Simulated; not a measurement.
# Quasiparticle gap of GaN (honeycomb monolayer), part 2 of 2

Wanted: the fundamental gap of GaN (honeycomb monolayer) with a many-body correction, and what it costs.

PBE, then G0W0 on it, plane waves, PAW. Known limits of the many-body steps: not at the basis limit; coarse mesh for a sheet; no spin-orbit coupling.

So far. Step 2 (The PBE band structure): The gap is indirect, with the least direct gap 0.30 eV higher. Step 3 (The quasiparticle correction): The gap on the mesh goes from 2.16 eV to 4.25 eV, a correction of +2.09 eV. Between the two edge states, bare exchange in place of the xc potential would open the gap by 7.77 eV, and correlation takes back 5.68 eV.

**3. The quasiparticle correction (continued)**

Level of this step: G0W0 on PBE, plane waves, PAW; PAW set soft_1.

Limits: finite bands, cutoff and mesh; coarse mesh for a sheet; no spin-orbit coupling. v1 is the top filled band, c1 the lowest empty one. The levels before and after the correction (eV, zero at the valence-band top of each column):

```
           conduction bottom  valence top
Kohn-Sham               2.16         0.00
     G0W0               4.25         0.00
```

```
                        level  occupation  energy (eV)
Kohn-Sham             Γ v2-v1           2       -0.299
Kohn-Sham                Γ c1           0        2.155
Kohn-Sham                Γ c2           0        4.770
Kohn-Sham  (0.333 0.333 0) v2           2       -4.240
Kohn-Sham  (0.333 0.333 0) v1           2        0.000
Kohn-Sham  (0.333 0.333 0) c1           0        5.068
Kohn-Sham  (0.333 0.333 0) c2           0        7.381
     G0W0             Γ v2-v1           2       -0.303
     G0W0                Γ c1           0        4.248
     G0W0                Γ c2           0        6.388
     G0W0  (0.333 0.333 0) v2           2       -4.366
     G0W0  (0.333 0.333 0) v1           2        0.000
     G0W0  (0.333 0.333 0) c1           0        7.043
     G0W0  (0.333 0.333 0) c2           0        9.775
```

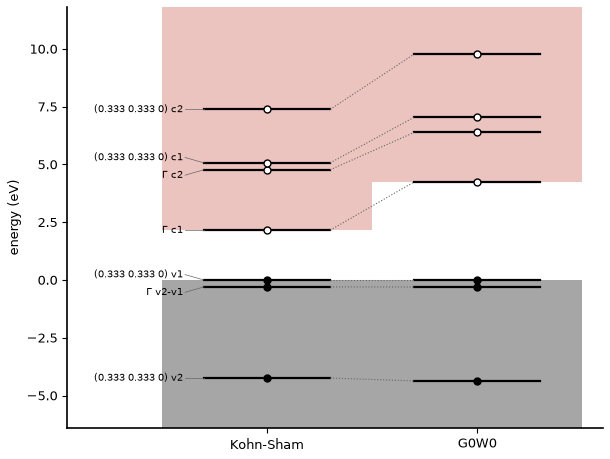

Levels before and after the correction. Shaded: valence and conduction bands. Filled marks are occupied levels, open marks empty ones.

How the two edges are built up, in eV (the quasiparticle level is the starting level plus Σx plus Σc less Vxc):

```
 run               edge  start      Σx     Σc     Vxc     Z     QP
G0W0        valence top  -5.29  -21.08   2.89  -17.09  0.74  -6.39
G0W0  conduction bottom  -3.14   -8.74  -2.79  -12.52  0.81  -2.14
```

**4. What spin-orbit coupling does to the gap**

The many-body steps leave out spin-orbit coupling, so its effect is taken from a two-component run, with twice the bands.

This step: DFT, PBE with spin-orbit coupling, plane waves, PAW; PAW set soft_1.

Input file input.yaml:

```yaml
crystal:
  lattice:
    - [3.2121602344, 0.0, 0.0]
    - [-1.6060801172, 2.781812364, 0.0]
    - [0.0, 0.0, 23.2]
  atoms:
    - { symbol: Ga, position: [0.3333333333, 0.6666666667, 0.4999998985] }
    - { symbol: "N", position: [0.6666666667, 0.3333333333, 0.5000001015] }
  periodic: [true, true, false]
kpoints:
  mp_grid: { grid: [9, 9, 1] }
  band_path:
    path:
      - [0, 0, 0]
      - [0.5, 0, 0]
      - [0.3333333333333, 0.3333333333333, 0]
      - [0, 0, 0]
    npoints: 10
hamiltonian:
  xc: pbe
  pseudopotentials: { kind: paw_fr, paw: { folder: soft_1 } }
scf:
  occupations: { method: fixed }
  n_extra_bands: 8
magnetization:
  noncollinear: true
  spin_orbit: true
output:
  eigenvalues: true
```

Command:

```console
dft run input.yaml --threads 3 --pin off --max-ram 92160MiB --backend cuda --events-out ev --progress --plain --runs-dir out --devices 1 --max-vram 13GiB
```

Numbers of over 12 decimals in the logs are rounded to 6 here.

What it wrote:

```text
[...]
GPUs: using 1 of 1 available (devices: 1).
[...]
non-collinear run that drives no moment, with spin-orbit: no starting moment large enough to seed its density (crystal.atoms[].spin), no starting occupations that ask for one, no magnetisation constraint and no magnetic field, so the semilocal B_xc is pinned to zero
[...]
GPU FFT provider: cuFFT
GPU libraries: cuBLAS 13.8.2, cuFFT 12.4.0, cuSOLVER 12.3.4
Crystal: 2 atoms, lattice volume = 207.307 Å³
Basis set: ecut = 420 eV, 4085 PW (Γ)
Bands: 26, of which v1, the nominal top of the filled ones, is band 18 counted from 1 (17 counted from 0)
Symmetry: 12 space group operations + 12 with time reversal
[...]
k-points: 12 of 81 (time reversal used)
Projection manifold: j_resolved (fully-relativistic pseudo-atomic orbitals)
[...]
GPU buffer pool allocated for 92160 grid points (all kernels)
[...]
SCF iter   1: F=—  HF=-4170.102886 eV  |F-HF|=—  |Δ(HF+E_count)|=         —  Δρ=6.16e-2  dr2=1.02e1  dr2_m=0.00e0 (ungated)  ethr=3.10e-3  |M|=0.00e0 ∫|m|=0.00e0 μB  |m|>n=0.0e0 m-floor=0.0e0 τ_xc=0.0e0  β_m=0.30  ⟨swp⟩=6.1  Hψ=1636  notcnv=0  defer=48
[...]
SCF iter   8: F=-4167.292229 eV  HF=-4167.292229 eV  |F-HF|=1.39e-8  |Δ(HF+E_count)|=   2.71e-8  Δρ=2.74e-6  dr2=1.91e-8  dr2_m=0.00e0 (ungated)  ethr=5.56e-10  |M|=0.00e0 ∫|m|=0.00e0 μB  |m|>n=0.0e0 m-floor=0.0e0 τ_xc=0.0e0  ⟨swp⟩=5.3  Hψ=856  notcnv=0
SCF 1 converged in 8 iterations: F = -4167.292229 eV  dr2 = 1.91e-8
[...]
SCF converged after 8 iterations
Magnetization: |M| = 0.0000 μB,  M = (+0.0000, +0.0000, +0.0000) μB
Absolute magnetization: 0.0000 μB (∫|m|)
  site 0: m = (+0.0000, +0.0000, +0.0000) μB, |m| = 0.0000 μB  (R = 0.76 Å)
  site 1: m = (+0.0000, +0.0000, +0.0000) μB, |m| = 0.0000 μB  (R = 0.76 Å)
Free energy (F): -4167.292229 eV
[...]
Internal energy: -4167.292229 eV  (E = F + TS)
E sigma→0 (E₀):  -4167.292229 eV
Fermi energy:    -5.290498 eV
[...]
--- Band table (eV; the first three rows and the last of 12) ---
  k-point 0: bands = [... 14 lower, -5.5989, -5.5989, -5.5868, -5.5868, -3.1382, -3.1382, -0.5240 (-0.5277°), -0.5240 (-0.5277°), ... 4 higher]
  k-point 1: bands = [... 14 lower, -6.5989, -6.5989, -5.8368, -5.8368, -2.4211, -2.4211, -0.3595 (-0.3620°), -0.3595 (-0.3620°), ... 4 higher]
  k-point 2: bands = [... 14 lower, -7.1268, -7.1268, -6.4020, -6.4020, -1.3746, -1.3746, -0.0073 (-0.0077°), -0.0073 (-0.0077°), ... 4 higher]
  k-point 11: bands = [... 14 lower, -9.5665, -9.5038, -5.2975, -5.2905, -0.2281, -0.2269, 2.0830, 2.0915, ... 4 higher]
  ° read free of the cell's end (the report's vacuum.weakly_bound_levels)
```

Elapsed: 9.2 s, on 1 × NVIDIA H100 80GB HBM3 (shared by 6 runs) with 3 threads of AMD EPYC 7R13 (Zen 3), shared host; peak memory 1 GiB.

Numbers from this step:

```yaml
filled_bands: 18
gap: 2.152 eV
valence_top_at: K
conduction_bottom_at: Γ
least_direct_gap: 2.449 eV
cell_height: 23.2 Å
thickness_between_outer_atoms: 1.78e-15 Å
ionisation_potential_top_face: 5.290 eV
electron_affinity_top_face: 3.138 eV
```

The gap is that of PBE.

With spin-orbit coupling the PBE gap goes from 2.155 eV to 2.152 eV, a change of −0.003 eV, read at the same corners and edge points and on the mesh. Added to the G0W0 gap, 4.248 eV, it gives 4.245 eV.

**5. What came out**

```
PBE gap                    : 2.16 eV, indirect
G0W0 gap on the mesh       : 4.25 eV, from k = (0.333, 0.333, 0.000) to k = Γ
with the spin-orbit change : 4.24 eV
GW settings                : 9×9×1 mesh, 543 empty bands, screening to 110 eV, PAW set soft_1 files
known limits               : not at the basis limit; coarse mesh for a sheet
```

What this shows: The correction moves the gap on the mesh from 2.16 eV to 4.25 eV (+2.09 eV): the valence edge shifts by −1.10 eV and the conduction edge by +1.00 eV on the run's own scale; in a sheet such absolute shifts are far from their band limit. Z is 0.74 and 0.81 at the edges, as usual for well-defined quasiparticles. The GW step took 31 s, about 3.6 times the 8.6 s of the PBE step. The run is at finite bands, cutoff and mesh; with a second rung (552 bands and 110 eV gave 4.25 eV, 1006 bands and 165 eV 4.30 eV), a line in one over the bands estimates the limit at 4.36 eV on this mesh. The mesh in the plane is coarse for a sheet; gap and any exciton binding can still move on denser ones.

[Paths, hosts, dates, memory and timing lines, banners, echoed tables and standing remarks are left out of the program output.]

[Logs are printed without paths, hosts, clocks, repeated set-up lines and the standing remarks that a program may print on its own settings, such as how far it seeks lower states.]

[Runs of the session that timed out or met a known fault of the program may be left out.]

[Cells called generated may have been cut or substituted from an entry of the Crystallography Open Database or the Materials Project.]

[Hosts, paths, dates, database ids (printed as entryN), source tags and the programs' standing remarks are cut or masked in the printed files.]
